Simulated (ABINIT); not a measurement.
## Run report: Ba₂Tl₅V₃O₁₂, fields calculation (part 1 of 3)

Ba₂Tl₅V₃O₁₂ (22 atoms in the cell), computed with Kohn-Sham DFT of a periodic cell, PBE, unnamed-code PAW PBE generated set soft_1, frozen core, spin-polarised (ABINIT 10.8.3).

The structure was built on a prototype by a generator; it need not be a known phase.

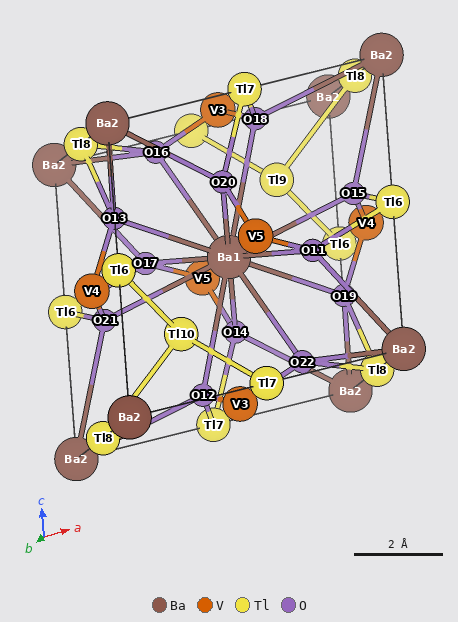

Fig. 1: The input geometry (ball-and-stick view of the cell of the calculation, seen at an oblique angle; atoms are numbered from 1 in the order of the input). An atom can appear more than once, as a periodic image.

**Input file**
```
# Pseudopotentials
pp_dirpath "./"
pseudos "Ba.GGA_PBE-dft_soft_1.xml, V.GGA_PBE-dft_soft_1.xml, Tl.GGA_PBE-dft_soft_1.xml, O.GGA_PBE-dft_soft_1.xml"

# Structure
acell 7.8417650034 7.8417650034 7.8417635589 Angstrom
rprim
     0.5403094837     0.3119476290     0.7815077342
    -0.5403094837     0.3119476290     0.7815077342
     0.0000000000    -0.6238953729     0.7815078782
ntypat 4
znucl 56 23 81 8
natom 22
typat 1 1 2 2 2 3 3 3 3 3 4 4 4 4 4 4 4 4 4 4 4 4
xred
     0.5000000000     0.5000000000     0.5000000000
     0.0000000000     0.0000000000     0.0000000000
     0.5000000000     0.5000000000     0.0000000000
     0.0000000000     0.5000000000     0.5000000000
     0.5000000000     0.0000000000     0.5000000000
     0.0000000000     0.0000000000     0.5000000000
     0.5000000000     0.0000000000     0.0000000000
     0.0000000000     0.5000000000     0.0000000000
     0.7404500000     0.7404500000     0.7404500000
     0.2595500000     0.2595500000     0.2595500000
     0.7165200000     0.0808900000     0.4124200000
     0.4124200000     0.7165200000     0.0808900000
     0.0808900000     0.4124200000     0.7165200000
     0.5875700000     0.9191100000     0.2834800000
     0.9191100000     0.2834800000     0.5875700000
     0.2834800000     0.5875700000     0.9191100000
     0.2834800000     0.9191100000     0.5875700000
     0.5875700000     0.2834800000     0.9191100000
     0.9191100000     0.5875700000     0.2834800000
     0.4124200000     0.0808900000     0.7165200000
     0.0808900000     0.7165200000     0.4124200000
     0.7165200000     0.4124200000     0.0808900000

# Plane-wave basis
ecut 16.0
pawecutdg 32.0
pawxcdev 0
pawovlp -1

# k points
kptopt 1
ngkpt 2 2 2
nshiftk 1
shiftk 0.0 0.0 0.0

# Exchange and correlation
ixc 11

# Bands and occupations
nband 120
occopt 3
tsmear 0.05 eV

# Spin
nsppol 2
spinat
     0.0000000000     0.0000000000     0.0000000000
     0.0000000000     0.0000000000     0.0000000000
     0.0000000000     0.0000000000     2.0000000000
     0.0000000000     0.0000000000     2.0000000000
     0.0000000000     0.0000000000     2.0000000000
     0.0000000000     0.0000000000     0.0000000000
     0.0000000000     0.0000000000     0.0000000000
     0.0000000000     0.0000000000     0.0000000000
     0.0000000000     0.0000000000     0.0000000000
     0.0000000000     0.0000000000     0.0000000000
     0.0000000000     0.0000000000     0.0000000000
     0.0000000000     0.0000000000     0.0000000000
     0.0000000000     0.0000000000     0.0000000000
     0.0000000000     0.0000000000     0.0000000000
     0.0000000000     0.0000000000     0.0000000000
     0.0000000000     0.0000000000     0.0000000000
     0.0000000000     0.0000000000     0.0000000000
     0.0000000000     0.0000000000     0.0000000000
     0.0000000000     0.0000000000     0.0000000000
     0.0000000000     0.0000000000     0.0000000000
     0.0000000000     0.0000000000     0.0000000000
     0.0000000000     0.0000000000     0.0000000000

# SCF cycle
nstep 100
tolvrs 1.0e-9

# Output
iomode 3
prtwf 0
prteig 0
prtebands 0
enunit 2
prtden 1
prtvha 1
prtvclmb 1
prtpot 1
```

Hardware: 4 threads of Intel Xeon (Granite Rapids), 32 GiB of memory available, shared host.

Command:
```bash
mpirun --bind-to none -np 4 abinit run.abi > log 2>&1
```

**Log**
```
.Version 10.8.3 of ABINIT
 Symmetries : space group R3 m (#160); Bravais hR (rhombohedral)
================================================================================
 Values of the parameters that define the memory need of the present run
     intxc =       0    ionmov =       0      iscf =      17    lmnmax =      33
     lnmax =       9     mgfft =      54  mpssoang =       4    mqgrid =    3280
     natom =      22  nloc_mem =       2    nspden =       2   nspinor =       1
    nsppol =       2      nsym =       6    n1xccc =       1    ntypat =       4
    occopt =       3   xclevel =       2
       mpw =        3959          nfft =      157464          nkpt =           4
Pmy_natom=         6
 PAW method is used; the additional fine FFT grid is defined by:
   mgfftf=        80    nfftf =    512000
================================================================================
================================================================================

--------------------------------------------------------------------------------
------------- Echo of variables that govern the present computation ------------
--------------------------------------------------------------------------------
 -outvars: echo values of preprocessed input variables --------
            acell      1.4818787290E+01  1.4818787290E+01  1.4818787290E+01 Bohr
              amu      1.37327000E+02  5.09415000E+01  2.04383300E+02
                       1.59994000E+01
             ecut      1.60000000E+01 Hartree
           enunit           2
              ixc          11
         kptrlatt        2    0    0      0    2    0      0    0    2
          kptrlen      2.96375746E+01
            natom          22
            nband         120
            ngfft          54      54      54
          ngfftdg          80      80      80
             nkpt           4
           nspden           2
           nsppol           2
            nstep         100
             nsym           6
           ntypat           4
           occopt           3
        pawecutdg      3.20000000E+01 Hartree
          pawovlp     -1.0000000000E+00
         pawxcdev           0
        prtebands           0
           prteig           0
           prtpot           1
         prtvclmb           1
           prtvha           1
            prtwf           0
            rprim      5.4030943162E-01  3.1194759893E-01  7.8150778219E-01
                      -5.4030926113E-01  3.1194789424E-01  7.8150778219E-01
                      -1.7049295166E-07 -6.2389549314E-01  7.8150778220E-01
          spgroup         160
           spinat      0.0000000000E+00  0.0000000000E+00  0.0000000000E+00
                       0.0000000000E+00  0.0000000000E+00  0.0000000000E+00
                       0.0000000000E+00  0.0000000000E+00  2.0000000000E+00
                       0.0000000000E+00  0.0000000000E+00  2.0000000000E+00
                       0.0000000000E+00  0.0000000000E+00  2.0000000000E+00
                       0.0000000000E+00  0.0000000000E+00  0.0000000000E+00
                       0.0000000000E+00  0.0000000000E+00  0.0000000000E+00
                       0.0000000000E+00  0.0000000000E+00  0.0000000000E+00
                       0.0000000000E+00  0.0000000000E+00  0.0000000000E+00
                       0.0000000000E+00  0.0000000000E+00  0.0000000000E+00
                       0.0000000000E+00  0.0000000000E+00  0.0000000000E+00
                       0.0000000000E+00  0.0000000000E+00  0.0000000000E+00
                       0.0000000000E+00  0.0000000000E+00  0.0000000000E+00
                       0.0000000000E+00  0.0000000000E+00  0.0000000000E+00
                       0.0000000000E+00  0.0000000000E+00  0.0000000000E+00
                       0.0000000000E+00  0.0000000000E+00  0.0000000000E+00
                       0.0000000000E+00  0.0000000000E+00  0.0000000000E+00
                       0.0000000000E+00  0.0000000000E+00  0.0000000000E+00
                       0.0000000000E+00  0.0000000000E+00  0.0000000000E+00
                       0.0000000000E+00  0.0000000000E+00  0.0000000000E+00
                       0.0000000000E+00  0.0000000000E+00  0.0000000000E+00
                       0.0000000000E+00  0.0000000000E+00  0.0000000000E+00
           tolvrs      1.00000000E-09
           tsmear      1.83746611E-03 Hartree
            typat      1  1  2  2  2  3  3  3  3  3  4  4  4  4  4  4  4  4  4  4
                       4  4
           useylm           1
           xangst      5.1870932902E-16  9.9034099352E-11  9.1926000001E+00
                       0.0000000000E+00  0.0000000000E+00  0.0000000000E+00
                       6.6848279029E-07  2.4462207719E+00  6.1284000000E+00
                      -2.1184896659E+00 -1.2231098069E+00  6.1284000001E+00
                       2.1184889974E+00 -1.2231109648E+00  6.1284000001E+00
                      -6.6848278977E-07 -2.4462207718E+00  3.0642000000E+00
                       2.1184896659E+00  1.2231098070E+00  3.0642000000E+00
                      -2.1184889974E+00  1.2231109649E+00  3.0642000000E+00
                       5.0390688907E-16  1.4665978752E-10  1.3613321340E+01
                       2.9910279625E-16  5.1408573016E-11  4.7718786600E+00
                       2.6931507294E+00 -6.7100571653E-02  7.4143221721E+00
                      -1.2884645650E+00  2.3658872339E+00  7.4143221720E+00
                      -1.4046861644E+00 -2.2987866620E+00  7.4143221721E+00
                      -1.4047272778E+00  2.2987629677E+00  1.0970816544E+01
                       2.6931507661E+00  6.7148024343E-02  1.0970816544E+01
                      -1.2884234883E+00 -2.3659109917E+00  1.0970816544E+01
                      -2.6931507294E+00  6.7149496266E-02  1.0970816544E+01
                       1.2884221952E+00 -2.3659116958E+00  1.0970816544E+01
                       1.4047285342E+00  2.2987621999E+00  1.0970816544E+01
                       1.4046849081E+00 -2.2987874297E+00  7.4143221721E+00
                      -2.6931507661E+00 -6.7099099729E-02  7.4143221721E+00
                       1.2884658580E+00  2.3658865296E+00  7.4143221720E+00
            xcart      9.8021857080E-16  1.8714732490E-10  1.7371496385E+01
                       0.0000000000E+00  0.0000000000E+00  0.0000000000E+00
                       1.2632493935E-06  4.6226873024E+00  1.1580997590E+01
                      -4.0033652691E+00 -2.3113425570E+00  1.1580997590E+01
                       4.0033640059E+00 -2.3113447450E+00  1.1580997590E+01
                      -1.2632493926E-06 -4.6226873022E+00  5.7904987951E+00
                       4.0033652691E+00  2.3113425572E+00  5.7904987950E+00
                      -4.0033640059E+00  2.3113447452E+00  5.7904987950E+00
                       9.5224601330E-16  2.7714683210E-10  2.5725448997E+01
                       5.6522236841E-16  9.7148123525E-11  9.0175437735E+00
                       5.0893172944E+00 -1.2680170332E-01  1.4011038314E+01
                      -2.4348451508E+00  4.4708789168E+00  1.4011038314E+01
                      -2.6544721436E+00 -4.3440772130E+00  1.4011038314E+01
                      -2.6545498367E+00  4.3440324373E+00  2.0731838646E+01
                       5.0893173637E+00  1.2689137590E-01  2.0731838646E+01
                      -2.4347675270E+00 -4.4709238125E+00  2.0731838646E+01
                      -5.0893172944E+00  1.2689415744E-01  2.0731838646E+01
                       2.4347650835E+00 -4.4709251432E+00  2.0731838646E+01
                       2.6545522109E+00  4.3440309865E+00  2.0731838646E+01
                       2.6544697694E+00 -4.3440786638E+00  1.4011038314E+01
                      -5.0893173637E+00 -1.2679892178E-01  1.4011038314E+01
                       2.4348475943E+00  4.4708775860E+00  1.4011038314E+01
             xred      5.0000000000E-01  5.0000000000E-01  5.0000000000E-01
                       0.0000000000E+00  0.0000000000E+00  0.0000000000E+00
                       5.0000000000E-01  5.0000000000E-01 -5.2825146690E-18
                      -1.7099788192E-17  5.0000000000E-01  5.0000000000E-01
                       5.0000000000E-01 -1.7099788192E-17  5.0000000000E-01
                       4.3810480445E-19  4.3810480445E-19  5.0000000000E-01
                       5.0000000000E-01  8.0263531681E-18 -2.6412573345E-18
                       8.0263531681E-18  5.0000000000E-01 -2.6412573345E-18
                       7.4045000000E-01  7.4045000000E-01  7.4045000000E-01
                       2.5955000000E-01  2.5955000000E-01  2.5955000000E-01
                       7.1652000000E-01  8.0890000000E-02  4.1242000000E-01
                       4.1242000000E-01  7.1652000000E-01  8.0890000000E-02
                       8.0890000000E-02  4.1242000000E-01  7.1652000000E-01
                       5.8757000000E-01  9.1911000000E-01  2.8348000000E-01
                       9.1911000000E-01  2.8348000000E-01  5.8757000000E-01
                       2.8348000000E-01  5.8757000000E-01  9.1911000000E-01
                       2.8348000000E-01  9.1911000000E-01  5.8757000000E-01
                       5.8757000000E-01  2.8348000000E-01  9.1911000000E-01
                       9.1911000000E-01  5.8757000000E-01  2.8348000000E-01
                       4.1242000000E-01  8.0890000000E-02  7.1652000000E-01
                       8.0890000000E-02  7.1652000000E-01  4.1242000000E-01
                       7.1652000000E-01  4.1242000000E-01  8.0890000000E-02
            znucl       56.00000   23.00000   81.00000    8.00000

================================================================================

 chkinp: Checking input parameters for consistency.

================================================================================
== DATASET  1 ==================================================================

--- !DatasetInfo
iteration_state: {dtset: 1, }
dimensions: {natom: 22, nkpt: 4, mband: 120, nsppol: 2, nspinor: 1, nspden: 2, mpw: 3959, }
cutoff_energies: {ecut:  16.0, pawecutdg:  32.0, }
electrons: {nelect:   1.96000000E+02, charge:   0.00000000E+00, occopt:   3.00000000E+00, tsmear:   1.83746611E-03, }
meta: {optdriver: 0, ionmov: 0, optcell: 0, iscf: 17, paral_kgb: 0, }
...

 Exchange-correlation functional for the present dataset will be:
  GGA: Perdew-Burke-Ernzerhof functional - ixc=11
  J.P.Perdew, K.Burke, M.Ernzerhof, PRL 77, 3865 (1996)

 Real(R)+Recip(G) space primitive vectors, cartesian coordinates (Bohr,Bohr^-1):
 R(1)=  8.0067305  4.6226851 11.5809976  G(1)=  0.0624475  0.0360540  0.0287828
 R(2)= -8.0067280  4.6226895 11.5809976  G(2)= -0.0624475  0.0360541  0.0287828
 R(3)= -0.0000025 -9.2453746 11.5809976  G(3)= -0.0000000 -0.0721081  0.0287828
 Unit cell volume ucvol=  2.5718574E+03 bohr^3
 Angles (23,13,12)=  6.54093998E+01  6.54093998E+01  6.54093998E+01 degrees

 Coarse grid specifications (used for wave-functions):

 getcut: wavevector=  0.0000  0.0000  0.0000  ngfft=  54  54  54
         ecut(hartree)=     16.000   => boxcut(ratio)=   2.02389

 Fine grid specifications (used for densities):

 getcut: wavevector=  0.0000  0.0000  0.0000  ngfft=  80  80  80
         ecut(hartree)=     32.000   => boxcut(ratio)=   2.12016

--- Pseudopotential description ------------------------------------------------
- pspini: atom type   1  psp file is ./Ba.GGA_PBE-dft_soft_1.xml
 Pseudopotential format is: paw10
 basis_size (lnmax)=  9 (lmn_size= 33), orbitals=   0   0   0   1   1   2   2   3   3
 Spheres core radius: rc_sph= 2.63805767
 Shapefunction is NUMERIC type: directly read from atomic data file
 Radius for shape functions =  2.63805767
 Compensation charge density is not taken into account in XC energy/potential

- pspini: atom type   2  psp file is ./V.GGA_PBE-dft_soft_1.xml
 Pseudopotential format is: paw10
 basis_size (lnmax)=  9 (lmn_size= 31), orbitals=   0   0   0   1   1   2   2   2   3
 Spheres core radius: rc_sph= 2.63805767
 Shapefunction is NUMERIC type: directly read from atomic data file
 Radius for shape functions =  2.63805767
 Compensation charge density is not taken into account in XC energy/potential

- pspini: atom type   3  psp file is ./Tl.GGA_PBE-dft_soft_1.xml
 Pseudopotential format is: paw10
 basis_size (lnmax)=  7 (lmn_size= 25), orbitals=   0   0   1   1   2   2   3
 Spheres core radius: rc_sph= 2.63805767
 Shapefunction is NUMERIC type: directly read from atomic data file
 Radius for shape functions =  2.63805767
 Compensation charge density is not taken into account in XC energy/potential

- pspini: atom type   4  psp file is ./O.GGA_PBE-dft_soft_1.xml
 Pseudopotential format is: paw10
 basis_size (lnmax)=  5 (lmn_size= 13), orbitals=   0   0   1   1   2
 Spheres core radius: rc_sph= 1.79523982
 Shapefunction is NUMERIC type: directly read from atomic data file
 Radius for shape functions =  1.79523982
 Compensation charge density is not taken into account in XC energy/potential

   8.08265792E+04                                ecore*ucvol(ha*bohr**3)
--------------------------------------------------------------------------------
```

Time and hardware: the ABINIT run behind this (22 atoms in its input) took 5.6 min (wall time) on 4 MPI ranks of Intel Xeon 6975P-C (Granite Rapids). The machine was shared, so the time is rough.
